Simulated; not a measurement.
The transmission against energy computed for Ta wire along [111], 2 atoms a period, Mn in place of one Ta.

Method: DFT PBE, plane waves, PAW; transmission of a junction in a wire. Run with cutoff 340 eV, 1×1×4 k-mesh, Fermi-Dirac occupations, smearing width 0.05 eV, collinear spin, defect Mn in place of one Ta, starting moments on Mn and Ta, summing to 2.7 μB. The run is spin-polarised, with a total moment of 2.05 μB a cell (absolute 6.40). The program's warnings: cutoff below recommended and xc potential rough in thin density. Spin-orbit coupling is left out.

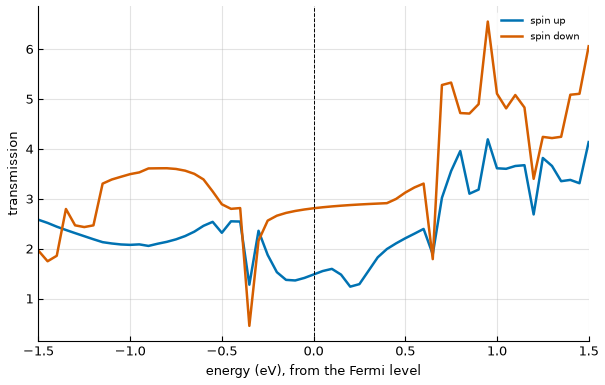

Transmission, plotted against energy.

**Question.** What does this show?

Each channel passes at most one electron wave, so a value between whole numbers means that at least one channel is partly reflected. At the Fermi level the transmission is 1.48 (spin up) and 2.81 (spin down).

Transmission against energy, zero at the Fermi level:

```
energy (eV)  spin up  spin down
     -1.400     2.44       1.86
     -1.200     2.19       2.47
     -1.000     2.08       3.49
     -0.800     2.14       3.61
     -0.600     2.46       3.39
     -0.450     2.55       2.80
     -0.400     2.54       2.81
     -0.200     1.53       2.66
      0.000     1.48       2.81
      0.200     1.24       2.87
      0.400     1.99       2.91
      0.600     2.40       3.30
      0.800     3.96       4.72
      0.950     4.19       6.55
      1.000     3.61       5.11
      1.200     2.69       3.40
      1.250     3.82       4.24
      1.400     3.38       5.09
```

Measured cost: 6.5 min on 4 threads of Arm Neoverse V1, shared host (SCF, transmission and DOS, PBE, spin-polarised, Ta17Mn, 18 atoms, k-mesh 1×1×4, cutoff 340 eV).

[Logs are printed without paths, hosts, clocks, repeated set-up lines and the standing remarks that a program may print on its own settings, such as how far it seeks lower states.]

[Hosts, paths, dates, database ids (printed as entryN), source tags and the programs' standing remarks are cut or masked in the printed files.]
